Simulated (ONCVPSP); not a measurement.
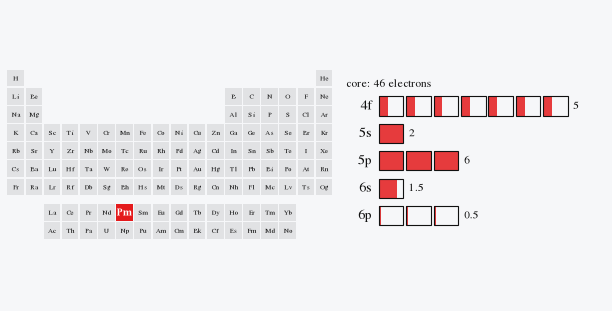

Left, the place of promethium in the periodic table; right, the valence shells of the reference configuration: a box for each of the 2l + 1 orbitals, shaded by the share of the shell that is filled, with the electron count at the right.

Pseudopotential generation: Pm (part 1 of 2)

Promethium (Pm, Z = 61), core [Kr] 4d10, reference valence 4f5 5s2 5p6 6s1.5 6p0.5, valence charge 15. Computed at this level: ONCV potential, LDA (Perdew-Wang 92), fully relativistic, made with ONCVPSP 4.0.1.

### Input file
```
# ATOM AND REFERENCE CONFIGURATION
# atsym  z   nc   nv     iexc    psfile
  Pm 61.00    9    5  -001012      upf
#
#   n    l    f
    1    0    2.00
    2    0    2.00
    2    1    6.00
    3    0    2.00
    3    1    6.00
    3    2   10.00
    4    0    2.00
    4    1    6.00
    4    2   10.00
    4    3    5.00
    5    0    2.00
    5    1    6.00
    6    0    1.50
    6    1    0.50
#
# PSEUDOPOTENTIAL AND OPTIMIZATION
# lmax
    3
#
#   l,   rc,      ep,       ncon, nbas, qcut
    0    2.55    0.00    4    8    5.20
    1    3.00    0.00    4    7    4.70
    2    3.10    0.35    4    8    3.60
    3    1.25    0.00    5   10   15.00
#
# LOCAL POTENTIAL
# lloc, lpopt,  rc(5),   dvloc0
    4    5    1.25    4.00
#
# VANDERBILT-KLEINMAN-BYLANDER PROJECTORs
# l, nproj, debl
    0    2    1.30
    1    2    0.40
    2    3    0.25
    3    2    3.20
#
# MODEL CORE CHARGE
# icmod, fcfact, rcfact
    0    0.00    0.00
#
# LOG DERIVATIVE ANALYSIS
# epsh1, epsh2, depsh
   -3.00    5.00    0.02
#
# OUTPUT GRID
# rlmax, drl
    6.00    0.01
#
# TEST CONFIGURATIONS
# ncnf
    4
# nvcnf
#   n    l    f
    5
    4    3    5.00
    5    0    2.00
    5    1    6.00
    6    0    2.00
    6    1    0.00
#
    5
    4    3    5.00
    5    0    2.00
    5    1    6.00
    6    0    1.00
    6    1    0.00
#
    5
    4    3    5.00
    5    0    2.00
    5    1    6.00
    6    0    0.00
    6    1    0.00
#
    5
    4    3    5.00
    5    0    2.00
    5    1    6.00
    6    0    1.50
    6    1    0.00
#
```

Command:
```bash
oncvpspr.x < Pm.dat > Pm.out
```

### Output (extracts)
```
ONCVPSP  (Optimized Norm-Conservinng Vanderbilt PSeudopotential)
relativistic version 4.0.1

#   n    l    f        energy (Ha)
    1    0    2.00    -1.6514258D+03
    2    0    2.00    -2.6843691D+02
    2    1    6.00    -2.3373815D+02    -2.5430172D+02
    3    0    2.00    -5.8535180D+01
    3    1    6.00    -4.8331127D+01    -5.2464062D+01
    3    2   10.00    -3.6847672D+01    -3.7744275D+01
    4    0    2.00    -1.1639317D+01
    4    1    6.00    -8.4225882D+00    -9.3304008D+00
    4    2   10.00    -4.4581907D+00    -4.6194722D+00
    4    3    5.00    -1.0183420D-01    -1.1918055D-01
    5    0    2.00    -1.5649246D+00
    5    1    6.00    -8.2337994D-01    -9.4543284D-01
    6    0    1.50    -1.4892949D-01
    6    1    0.50    -5.5692532D-02    -6.3063330D-02

Reference configufation results
  iterations    34
  all-electron total energy (Ha)   -1.00200215D+04

Begin loop to  construct optimized pseudo wave functions
and semi-local pseudopoentials for all angular momenta

Calculating optimized projector #   1

 for l=   0

    Fraction of norm inside rc  0.975255
    Optimizing pswf for qcut=   5.20 a_B^-1,  ecut=  13.53 Ha
    Residual kinetic energy error=  2.52D-07 Ha

    Energy error per electron        Cutoff
         Ha          eV             Ha
         0.01000     0.27211        4.72
         0.00100     0.02721        8.01
         0.00010     0.00272       10.05
         0.00001     0.00027       11.40

Calculating optimized projector #   2

 for l=   0

    Fraction of norm inside rc  0.093566
    Optimizing pswf for qcut=   5.20 a_B^-1,  ecut=  13.53 Ha
    Residual kinetic energy error=  7.20D-07 Ha

    Energy error per electron        Cutoff
         Ha          eV             Ha
         0.01000     0.27211        2.33
         0.00100     0.02721        7.42
         0.00010     0.00272        9.97
         0.00001     0.00027       11.67

Calculating optimized projector #   1

 for l=   1

    Fraction of norm inside rc  0.963257
    Optimizing pswf for qcut=   4.70 a_B^-1,  ecut=  11.06 Ha
    Residual kinetic energy error=  3.84D-08 Ha

    Energy error per electron        Cutoff
         Ha          eV             Ha
         0.01000     0.27211        4.57
         0.00100     0.02721        6.22
         0.00010     0.00272        7.60
         0.00001     0.00027        8.71

Calculating optimized projector #   2

 for l=   1

    Fraction of norm inside rc  0.048456
    Optimizing pswf for qcut=   4.70 a_B^-1,  ecut=  11.06 Ha
    Residual kinetic energy error=  5.93D-08 Ha

    Energy error per electron        Cutoff
         Ha          eV             Ha
         0.01000     0.27211        2.80
         0.00100     0.02721        4.50
         0.00010     0.00272        5.95
         0.00001     0.00027        7.02

Calculating optimized projector #   1

 for l=   1

    Fraction of norm inside rc  0.976000
    Optimizing pswf for qcut=   4.70 a_B^-1,  ecut=  11.06 Ha
    Residual kinetic energy error=  1.36D-07 Ha

    Energy error per electron        Cutoff
         Ha          eV             Ha
         0.01000     0.27211        5.05
         0.00100     0.02721        6.73
         0.00010     0.00272        8.17
         0.00001     0.00027        9.22

Calculating optimized projector #   2

 for l=   1

    Fraction of norm inside rc  0.062294
    Optimizing pswf for qcut=   4.70 a_B^-1,  ecut=  11.06 Ha
    Residual kinetic energy error=  3.10D-08 Ha

    Energy error per electron        Cutoff
         Ha          eV             Ha
         0.01000     0.27211        3.26
         0.00100     0.02721        5.05
         0.00010     0.00272        6.63
         0.00001     0.00027        8.00

WARNING wellstate: localized bound state found for n= 5 l= 2
WARNING this state with energy -0.08716991
WARNING will be used for the first projector

   Wellstate for l =  2  n =  6 kap= -3
     eigenvalue =   0.1628
     asymptotic potential =   0.6628
     half-point radius =  9.4896

   Wellstate for l =  2  n =  7 kap= -3
     eigenvalue =   0.4128
     asymptotic potential =   0.9128
     half-point radius = 10.2562

Calculating optimized projector #   1

 for l=   2

    Fraction of norm inside rc  0.556483
    Optimizing pswf for qcut=   3.61 a_B^-1,  ecut=   6.50 Ha
    Residual kinetic energy error=  1.38D-04 Ha

    Energy error per electron        Cutoff
         Ha          eV             Ha
         0.01000     0.27211        3.99
         0.00100     0.02721        5.37
         0.00010     0.00272        7.60
         0.00001     0.00027       22.02

Calculating optimized projector #   2

 for l=   2

    Fraction of norm inside rc  0.182715
    Optimizing pswf for qcut=   3.61 a_B^-1,  ecut=   6.50 Ha
    Residual kinetic energy error=  1.17D-04 Ha

    Energy error per electron        Cutoff
         Ha          eV             Ha
         0.01000     0.27211        3.81
         0.00100     0.02721        5.30
         0.00010     0.00272        6.92
         0.00001     0.00027       11.56

Calculating optimized projector #   3

 for l=   2

    Fraction of norm inside rc  0.112428
    Optimizing pswf for qcut=   3.61 a_B^-1,  ecut=   6.50 Ha
    Residual kinetic energy error=  1.90D-04 Ha

    Energy error per electron        Cutoff
         Ha          eV             Ha
         0.01000     0.27211        3.99
         0.00100     0.02721        5.53
         0.00010     0.00272        7.03
         0.00001     0.00027       10.88

   Wellstate for l =  2  n =  5 kap=  2
     eigenvalue =   0.3500

   Wellstate for l =  2  n =  6 kap=  2
     eigenvalue =   0.1560

   Wellstate for l =  2  n =  7 kap=  2
     eigenvalue =   0.4092

Calculating optimized projector #   1

 for l=   2

    Fraction of norm inside rc  0.583129
    Optimizing pswf for qcut=   3.61 a_B^-1,  ecut=   6.50 Ha
    Residual kinetic energy error=  1.71D-04 Ha

    Energy error per electron        Cutoff
         Ha          eV             Ha
         0.01000     0.27211        4.12
         0.00100     0.02721        5.48
         0.00010     0.00272        7.95
         0.00001     0.00027       22.52

Calculating optimized projector #   2

 for l=   2

    Fraction of norm inside rc  0.175776
    Optimizing pswf for qcut=   3.61 a_B^-1,  ecut=   6.50 Ha
    Residual kinetic energy error=  1.37D-04 Ha

    Energy error per electron        Cutoff
         Ha          eV             Ha
         0.01000     0.27211        3.89
         0.00100     0.02721        5.38
         0.00010     0.00272        7.05
         0.00001     0.00027       12.06

Calculating optimized projector #   3

 for l=   2

    Fraction of norm inside rc  0.109881
    Optimizing pswf for qcut=   3.61 a_B^-1,  ecut=   6.50 Ha
    Residual kinetic energy error=  2.23D-04 Ha

    Energy error per electron        Cutoff
         Ha          eV             Ha
         0.01000     0.27211        4.07
         0.00100     0.02721        5.62
         0.00010     0.00272        7.13
         0.00001     0.00027       11.25

   Wellstate for l =  3  n =  6 kap= -4
     eigenvalue =   3.0982
     asymptotic potential =   3.5982
     half-point radius =  2.9514

Calculating optimized projector #   1

 for l=   3

    Fraction of norm inside rc  0.722297
    Optimizing pswf for qcut=  15.00 a_B^-1,  ecut= 112.50 Ha
    Residual kinetic energy error=  5.19D-05 Ha

    Energy error per electron        Cutoff
         Ha          eV             Ha
         0.01000     0.27211       79.31
         0.00100     0.02721       91.45
         0.00010     0.00272      103.21

Calculating optimized projector #   2

 for l=   3

    Fraction of norm inside rc  0.079580
    Optimizing pswf for qcut=  15.00 a_B^-1,  ecut= 112.50 Ha
    Residual kinetic energy error=  1.13D-05 Ha

    Energy error per electron        Cutoff
         Ha          eV             Ha
         0.01000     0.27211       78.47
         0.00100     0.02721       92.66
         0.00010     0.00272      103.32
         0.00001     0.00027      114.66

   Wellstate for l =  3  n =  6 kap=  3
     eigenvalue =   3.0808

Calculating optimized projector #   1

 for l=   3

    Fraction of norm inside rc  0.732786
    Optimizing pswf for qcut=  15.00 a_B^-1,  ecut= 112.50 Ha
    Residual kinetic energy error=  3.37D-05 Ha

    Energy error per electron        Cutoff
         Ha          eV             Ha
         0.01000     0.27211       79.77
         0.00100     0.02721       91.96
         0.00010     0.00272      102.79

Calculating optimized projector #   2

 for l=   3

    Fraction of norm inside rc  0.079841
    Optimizing pswf for qcut=  15.00 a_B^-1,  ecut= 112.50 Ha
    Residual kinetic energy error=  1.21D-05 Ha

    Energy error per electron        Cutoff
         Ha          eV             Ha
         0.01000     0.27211       78.72
         0.00100     0.02721       92.89
         0.00010     0.00272      103.55
         0.00001     0.00027      115.85

Construct Vanderbilt / Kleinmman-Bylander projectors

B matrix Hermiticity error, ll=  0  kap= -1
   1   2    1.0252D-04

  Orthonormal projector coefficients  7.0776E+00  1.0397E+00

B matrix Hermiticity error, ll=  1  kap= -2
   1   2    3.1006D-05

  Orthonormal projector coefficients  4.2439E+00  4.3568E-01

B matrix Hermiticity error, ll=  1  kap=  1
   1   2    3.9544D-05

  Orthonormal projector coefficients  4.2058E+00  4.6648E-01

B matrix Hermiticity error, ll=  2  kap= -3
   1   2    9.5944D-06
   1   3   -1.7429D-05
   2   3    6.4536D-06

  Orthonormal projector coefficients -8.8496E+00  2.5737E+00 -9.3146E-01

B matrix Hermiticity error, ll=  2  kap=  2
   1   2    9.9872D-06
   1   3   -1.8076D-05
   2   3    6.4161D-06

  Orthonormal projector coefficients -8.1485E+00  2.6495E+00 -7.9091E-01

B matrix Hermiticity error, ll=  3  kap= -4
   1   2   -5.3067D-04

  Orthonormal projector coefficients -2.4471E+01 -7.0439E+00

B matrix Hermiticity error, ll=  3  kap=  3
   1   2   -5.3856D-04

  Orthonormal projector coefficients -2.4596E+01 -7.0525E+00

 Orthonormal scalar projector coefficients, l =  1
  4.2254E+00  4.4714E-01  4.5377E-03  8.6072E-05

 Orthonormal spin-orbit projector coefficients, l =  1
 -2.3468E-01  2.0157E-01  3.9536E-02 -1.5782E-03

 Orthonormal scalar projector coefficients, l =  2
 -8.5583E+00  2.6007E+00 -8.7543E-01 -7.2574E-03 -2.8848E-04  1.4255E-04

 Orthonormal spin-orbit projector coefficients, l =  2
 -4.4349E-01  1.2581E-01 -7.2758E-02  2.0130E-02  6.5288E-03 -3.2297E-03

 Orthonormal scalar projector coefficients, l =  3
 -2.4525E+01 -7.0476E+00 -7.0039E-06 -2.8221E-06

 Orthonormal spin-orbit projector coefficients, l =  3
  3.7522E-02  4.6887E-03 -3.4375E-03 -6.2769E-04

Pseudoatom total energy  -68.693400

Diagnostic tests using Vanderbilt-Kleinman-Bylander pseudopotentials
  relativistic with J = L +/- 1/2 projectors

   l  kap   rcore       rmatch      e in        delta e    norm test   slope test

   0  -1   2.5607630   2.6385133  -1.5649246   0.0000006   1.0001126   1.0001035
   0  -1   2.5607630   2.6385133  -0.1489295   0.0000006   1.0000183   1.0000153

   1  -2   3.0096422   3.1010215  -0.8233799   0.0000001   1.0000792   1.0000779
   1   1   3.0096422   3.1010215  -0.9454328   0.0000003   1.0000894   1.0000846
   1  -2   3.0096422   3.1010215  -0.0556925   0.0000002   1.0000113   1.0000091
   1   1   3.0096422   3.1010215  -0.0630633   0.0000008   1.0000157   1.0000136

   2  -3   3.1010215   3.1951752  -0.0871699  -0.0000005   1.0000265   1.0000316
   2   2   3.1010215   3.1951752  -0.0940213   0.0000004   1.0000297   1.0000212
   2  -3   3.1010215   3.1951752   0.1628301  -0.0000004   1.0000764   1.0000764
   2   2   3.1010215   3.1951752   0.1592218  -0.0000003   1.0000786   1.0000786
   2  -3   3.1010215   3.1951752   0.4128301  -0.0000001   1.0001031   1.0001031
   2   2   3.1010215   3.1951752   0.4096233   0.0000002   1.0001043   1.0001043

   3  -4   1.2566365   1.2947908  -0.1018342  -0.0000045   1.0002059   1.0002374
   3   3   1.2566365   1.2947908  -0.1191806   0.0000414   1.0002404   1.0001146
   3  -4   1.2566365   1.2947908   3.0981658   0.0001367   1.0003667   1.0003667
   3   3   1.2566365   1.2947908   3.0942176   0.0001640   1.0003602   1.0003602

Diagnostic tests using Vanderbilt-Kleinman-Bylander pseudopotentials
  relativistic with scalar and spin-orbit non-local projectors

   l  kap   rcore       rmatch      e in        delta e    norm test   slope test

   0  -1   2.5607630   2.6385133  -1.5649246   0.0000006   1.0001126   1.0001035
   0  -1   2.5607630   2.6385133  -0.1489295   0.0000006   1.0000183   1.0000153

   1  -2   3.0096422   3.1010215  -0.8233799  -0.0000007   1.0000768   1.0000748
   1   1   3.0096422   3.1010215  -0.9454328  -0.0000003   1.0000870   1.0000817
   1  -2   3.0096422   3.1010215  -0.0556925   0.0000001   1.0000084   1.0000101
   1   1   3.0096422   3.1010215  -0.0630633   0.0000006   1.0000115   1.0000162

   2  -3   3.1010215   3.1951752  -0.0871699   0.0002434   1.0000066   1.0035778
   2   2   3.1010215   3.1951752  -0.0940213   0.0002608   0.9999413   1.0032101
   2  -3   3.1010215   3.1951752   0.1628301   0.0005879   0.9997927   0.9997927
   2   2   3.1010215   3.1951752   0.1592218   0.0005979   0.9998120   0.9998120
   2  -3   3.1010215   3.1951752   0.4128301   0.0006529   1.0001596   1.0001596
   2   2   3.1010215   3.1951752   0.4096233   0.0006461   1.0002052   1.0002052

   3  -4   1.2566365   1.2947908  -0.1018342  -0.0000041   1.0002060   1.0002381
   3   3   1.2566365   1.2947908  -0.1191806   0.0000419   1.0002405   1.0001153
   3  -4   1.2566365   1.2947908   3.0981658   0.0001367   1.0003666   1.0003666
   3   3   1.2566365   1.2947908   3.0942176   0.0001641   1.0003601   1.0003601

Ghost test for J = L + 1/2

 Testing for bound ghosts
   n   l    E NL Schr. Eq   E Basis Diag.   E Cutoff

   1   0       -1.564924       -1.564886     40.44
   2   0       -0.148929       -0.135460     40.44

   2   1       -0.823380       -0.823276     24.85
   3   1       -0.055692       -0.034751     24.85

   3   2       -0.087170       -0.085641     46.05

   4   3       -0.101839       -0.094227    386.72

 Testing for highly-localized positive-energy ghosts
       l    <radius>/rc     E Basis Diag.   E Cutoff

       0        0.273267        1.224232     40.44  WARNING - GHOST(+)

       2        0.683442        8.200220     46.05  WARNING - GHOST(+)

Ghost test for J = L - 1/2

 Testing for bound ghosts
   n   l    E NL Schr. Eq   E Basis Diag.   E Cutoff

   1   0       -1.564924       -1.564886     40.44
   2   0       -0.148929       -0.135460     40.44

   2   1       -0.945433       -0.945309     24.85
   3   1       -0.063062       -0.046042     24.85

   3   2       -0.094021       -0.092761     46.05

   4   3       -0.119139       -0.112268    386.72

 Testing for highly-localized positive-energy ghosts
       l    <radius>/rc     E Basis Diag.   E Cutoff

       0        0.273267        1.224232     40.44  WARNING - GHOST(+)

       2        0.656785        8.990815     46.05  WARNING - GHOST(+)

Test configuration 0

   n   l kap    f        eae           eps        diff
   1   0  -1  2.0000-1651.42582949
   2   0  -1  2.0000 -268.43691366
   2   1  -2  4.0000 -233.73814547
   2   1   1  2.0000 -254.30172198
   3   0  -1  2.0000  -58.53518028
   3   1  -2  4.0000  -48.33112676
   3   1   1  2.0000  -52.46406200
   3   2  -3  6.0000  -36.84767154
   3   2   2  4.0000  -37.74427481
   4   0  -1  2.0000  -11.63931736
   4   1  -2  4.0000   -8.42258820
   4   1   1  2.0000   -9.33040078
   4   2  -3  6.0000   -4.45819072
   4   2   2  4.0000   -4.61947225
   4   3  -4  2.8571   -0.10183420   -0.10183872   -4.52E-06
   4   3   3  2.1429   -0.11918055   -0.11913911    4.14E-05
   5   0  -1  2.0000   -1.56492464   -1.56492407    5.64E-07
   5   1  -2  4.0000   -0.82337994   -0.82337980    1.36E-07
   5   1   1  2.0000   -0.94543284   -0.94543252    3.21E-07
   6   0  -1  1.5000   -0.14892949   -0.14892885    6.35E-07
   6   1  -2  0.3333   -0.05569253   -0.05569228    2.50E-07
   6   1   1  0.1667   -0.06306333   -0.06306248    8.48E-07

    Total energies and differences
      AE_ref= -1.00200215E+04  AE_tst= -1.00200215E+04  dif=  0.00E+00
      PS_ref= -6.86934001E+01  PS_tst= -6.86934001E+01  dif=  2.61E-11
      PSP excitation error= -2.61E-11

Test configuration 1

   n   l kap    f        eae           eps        diff
   1   0  -1  2.0000-1651.40241583
   2   0  -1  2.0000 -268.41376566
   2   1  -2  4.0000 -233.71498346
   2   1   1  2.0000 -254.27854254
   3   0  -1  2.0000  -58.51237114
   3   1  -2  4.0000  -48.30831617
   3   1   1  2.0000  -52.44123807
   3   2  -3  6.0000  -36.82482358
   3   2   2  4.0000  -37.72142121
   4   0  -1  2.0000  -11.61631660
   4   1  -2  4.0000   -8.39951708
   4   1   1  2.0000   -9.30737355
   4   2  -3  6.0000   -4.43503021
   4   2   2  4.0000   -4.59632733
   4   3  -4  2.8571   -0.07858791   -0.07841364    1.74E-04
   4   3   3  2.1429   -0.09591117   -0.09568393    2.27E-04
   5   0  -1  2.0000   -1.54087386   -1.54102810   -1.54E-04
   5   1  -2  4.0000   -0.79965431   -0.79976803   -1.14E-04
   5   1   1  2.0000   -0.92155995   -0.92166920   -1.09E-04
   6   0  -1  2.0000   -0.13516144   -0.13517281   -1.14E-05
   6   1  -2  0.0000   -0.04449873   -0.04449873    0.00E+00
   6   1   1  0.0000   -0.05155844   -0.05155844    0.00E+00

    Total energies and differences
      AE_ref= -1.00200215E+04  AE_tst= -1.00200663E+04  dif= -4.48E-02
      PS_ref= -6.86934001E+01  PS_tst= -6.87381255E+01  dif= -4.47E-02
      PSP excitation error= -1.08E-04

Test configuration 2

   n   l kap    f        eae           eps        diff
   1   0  -1  2.0000-1651.62692193
   2   0  -1  2.0000 -268.63708598
   2   1  -2  4.0000 -233.93842030
   2   1   1  2.0000 -254.50206872
   3   0  -1  2.0000  -58.73425472
   3   1  -2  4.0000  -48.53021350
   3   1   1  2.0000  -52.66319342
   3   2  -3  6.0000  -37.04686108
   3   2   2  4.0000  -37.94348283
   4   0  -1  2.0000  -11.83874489
   4   1  -2  4.0000   -8.62219152
   4   1   1  2.0000   -9.52989799
   4   2  -3  6.0000   -4.65801017
   4   2   2  4.0000   -4.81925464
   4   3  -4  2.8571   -0.30177304   -0.30204661   -2.74E-04
   4   3   3  2.1429   -0.31917922   -0.31941423   -2.35E-04
   5   0  -1  2.0000   -1.76657031   -1.76632879    2.42E-04
   5   1  -2  4.0000   -1.02436470   -1.02427392    9.08E-05
   5   1   1  2.0000   -1.14672108   -1.14663088    9.02E-05
   6   0  -1  1.0000   -0.31465876   -0.31462788    3.09E-05
   6   1  -2  0.0000   -0.19534211   -0.19534211    0.00E+00
   6   1   1  0.0000   -0.20750683   -0.20750683    0.00E+00
```

(Continued in part 2.) Outcome of the run: generated, with a spurious state above the valence levels.

Run time: the ONCVPSP run behind this took 9.1 s of wall time on one thread (processor not recorded).
